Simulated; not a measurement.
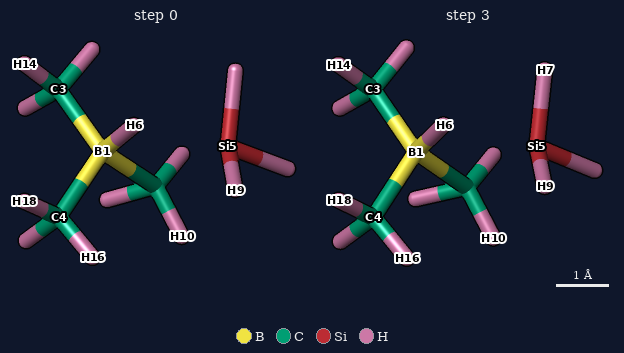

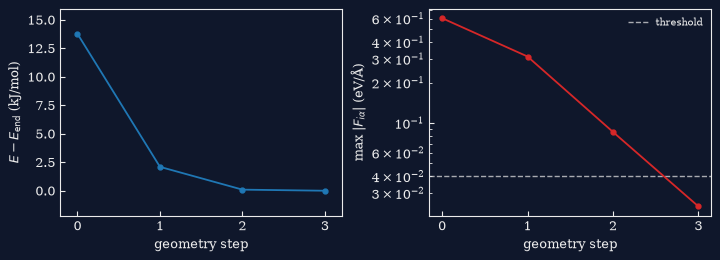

First and last geometry of a constrained relaxation of C$_{3}$H$_{13}$BSi, with the history of the run. A stick model, seen at a tilt.

The reaction that was planned forms B1–H6, C2–Si5 and breaks B1–C2, Si5–H6 (atoms numbered from 1 in input order).

All numbers below come from an electronic-structure code, RKS PBE0-D4/def2-SVP. (held fixed: the distance between atoms 1 (B) and 6 (H), the distance between atoms 2 (C) and 5 (Si), the distance between atoms 1 (B) and 2 (C), the distance between atoms 5 (Si) and 6 (H), counting from 1; force threshold 0.04 eV/Å; at most 150 steps)

Question: What do the curves and the structures tell?

Answer: It converged. An H atom moves most after the best rigid fit: 0.12 Å. Largest moves by element: H 0.12 Å, Si 0.06 Å, C 0.05 Å, B 0.03 Å. Among the contacts that change: B–Si 2.422 → 2.337 Å, H–Si 1.457 → 1.490 Å, C–H 1.090 → 1.105 Å, H–Si 1.487 → 1.501 Å. Among the angles between lasting bonds that change: H–Si–H 123.8° → 116.2°, C–B–H 116.0° → 121.3°, B–C–H 86.6° → 82.8°. After 3 geometry steps the energy has fallen by 13.8 kJ/mol. The largest force component left free by the constraints goes from 0.6 to 0.024 eV/Å. The run took of the order of 50 core-seconds on a shared host.

Hardware: 4 threads of AMD EPYC 7R13. The machine was shared with other jobs. The program was a development build.
